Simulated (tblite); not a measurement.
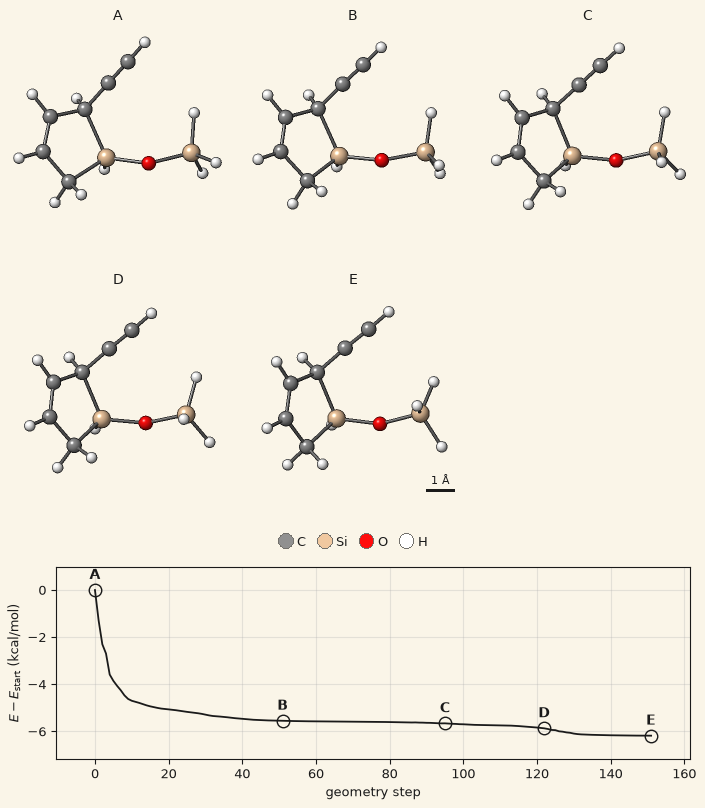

Frames of a relaxation of C6H10OSi2, marked on the history of the run. Style: ball-and-stick. Shown at a tilt.

These are results of GFN2-xTB geometry optimisation, gas phase (tblite 0.8.0), not measurements. 

Question: Describe the path.

Answer: The atom that moves furthest after the best rigid fit is an H atom (1.55 Å). Largest moves by element: H 1.55 Å, O 0.73 Å, Si 0.43 Å, C 0.38 Å. Among the contacts that change: O–Si 1.668 → 1.616 Å, C–C 1.356 → 1.321 Å, C–Si 1.930 → 1.904 Å, C–C 1.468 → 1.442 Å. Bond angles that change, for instance: Si–O–Si 139.2° → 156.5°, O–Si–H 109.7° → 102.9°, C–Si–H 110.9° → 117.1°. Among other motions, torsion angles change about O–Si by about 120°, O–Si by about 80°. The energy falls by 6.18 kcal/mol in 151 geometry steps. The run took 1.5 s on 1 thread of Intel(R) Xeon(R) Platinum 8488C, on a shared host. From step 0 to 51: an H atom moves most (0.49 Å), energy −5.55 kcal/mol. From step 51 to 95: an H atom moves most (0.51 Å), energy −0.11 kcal/mol. From step 95 to 122: an H atom moves most (0.40 Å), energy −0.21 kcal/mol. From step 122 to 151: an H atom moves most (0.51 Å), energy −0.31 kcal/mol.

| step | E − E(0), kcal/mol |
| --- | --- |
| 0 | 0.00 |
| 1 | -1.30 |
| 2 | -2.30 |
| 3 | -2.69 |
| 4 | -3.58 |
| 5 | -3.85 |
| 6 | -4.06 |
| 7 | -4.25 |
| 8 | -4.47 |
| 9 | -4.62 |
| 10 | -4.70 |
| 17 | -5.00 |
| 25 | -5.17 |
| 32 | -5.34 |
| 40 | -5.46 |
| 47 | -5.53 |
| 55 | -5.56 |
| 62 | -5.57 |
| 69 | -5.58 |
| 77 | -5.59 |
| 84 | -5.61 |
| 92 | -5.64 |
| 99 | -5.69 |
| 106 | -5.73 |
| 114 | -5.76 |
| 121 | -5.85 |
| 129 | -6.06 |
| 136 | -6.15 |
| 144 | -6.17 |
| 151 | -6.18 |
